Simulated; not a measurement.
# Is the response still linear at 0.35 V/Å? 1T-HfSSe 5 layers, AA

The dipole of a slab grows in proportion to a weak field along its normal. Does the weak-field slope carry to a strong field?

Set-up. Plane waves with PAW datasets (the program's set soft_2), PBE-D3(BJ); atoms held at their relaxed places, 18 Å of vacuum, dipole correction, cell area 11.63 Å², 18×18 k-points, smearing 0.02585 eV. Without field the slab has a gap of 0.56 eV.

| run | field (V/Å) | dipole (e·Å) |
| --- | --- | --- |
| run 1 | −0.10 | −0.16527 |
| run 2 | 0.00 | −0.00408 |
| run 3 | 0.10 | 0.15745 |
| run 4 | 0.35 | ? |

Q: Estimate the withheld value from the rows shown.

A least-squares line through the 3 rows shown has slope 1.613600 and intercept −0.003967; no row lies more than 0.00011 e·Å off it. A perfect conductor with that slope would be 180.95 × 1.61360 / 11.63 = 25.11 Å thick. At 0.35 it gives 1.613600 × 0.35 + (−0.003967) = 0.56079 e·Å, beyond the rows fitted. Rounding and scatter of the rows alone allow about ±0.00040 e·Å there.

The run itself gives 0.59978 e·Å: a miss of +0.03899 e·Å. That is 6.9 % of the induced dipole, a departure from the straight line; meanwhile the gap has gone from 0.56 eV to under 0.05 eV.

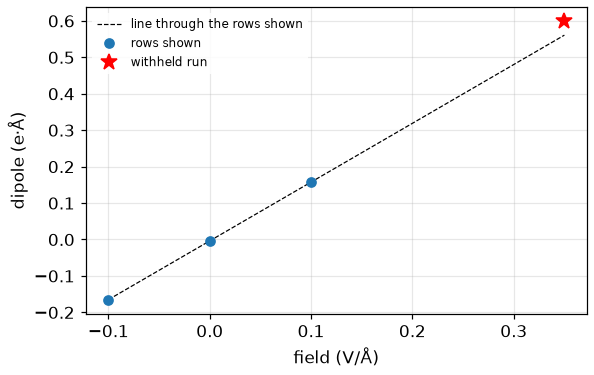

The fit and the withheld run.

Caveats: Ions are held, so this is the electronic response. Of the series that stay linear within 1 %, this collection keeps about one in seven, and it keeps all that bend. Spin-orbit coupling is left out, which changes the bands of elements this heavy.

Wall times in the study that this comes from, which may hold more runs than are used here (PBE-D3(BJ), HfSeS, 15 atoms, cutoff 420 eV), all on 4 threads of Intel Xeon Platinum 8488C (Sapphire Rapids), shared host:

| run | k-mesh | runs | wall time |
| --- | --- | --- | --- |
| cell relaxation | 12×12×1 | 1 | 18 min |
| SCF, bands and DOS | 18×18×1 | 2 | 2.8 to 4.1 min each |
| SCF and bands | 18×18×1 | 4 | 2.4 to 3.3 min each |
